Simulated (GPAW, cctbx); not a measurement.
# Convergence of structure factors with the k-point mesh: SnIr

SnIr in the hexagonal space group P6₃/mmc, a = 3.165 Å and c = 8.370 Å. Three structure factors of the conventional cell, by PBE in GPAW, with meshes from 3 × 3 × 1 to 8 × 8 × 3 at a cutoff of 450 eV. The cell and the atoms were relaxed with PBE first.

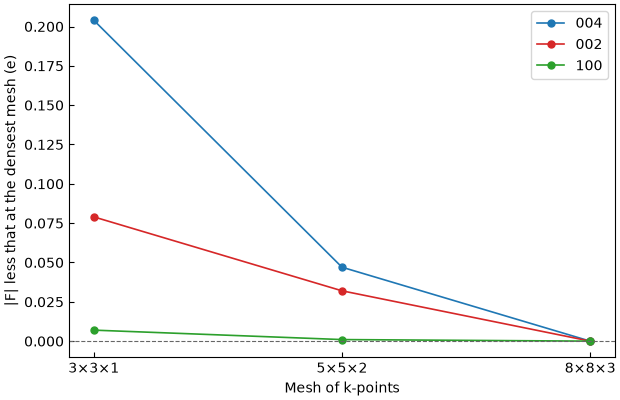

At 3 × 3 × 1 the worst of the three is off by 0.204 e from the last run. At 5 × 5 × 2, the last step before it, the difference is 0.047 e at most. Bonding changes these structure factors by 0.52, 0.39 and 0.17 e, against which the error of the coarsest run isn't small.

Unless a measurement is named, the values are calculated.

What the underlying runs cost (SnIr), on shared hosts:

| program | run | level | atoms | k-mesh | cutoff | hardware | runs | wall time |
| --- | --- | --- | --- | --- | --- | --- | --- | --- |
| GPAW | SCF and density | PBE | 4 | 8×8×3 | 450 eV | 4 MPI ranks of Arm Neoverse N1 | 1 | 20 s |
| cctbx | structure factors | – | – | – | – | 1 thread of Arm Neoverse N1 | 3 | 0.38 to 0.48 s each |
| GPAW | SCF and density | PBE | 4 | 3×3×1 | 450 eV | 4 MPI ranks of Arm Neoverse N1 | 1 | 9.6 s |
| GPAW | SCF and density | PBE | 4 | 5×5×2 | 450 eV | 4 MPI ranks of Arm Neoverse N1 | 1 | 14 s |

Each time is that of one step. Some steps read the files of earlier runs, which need not all be listed here.
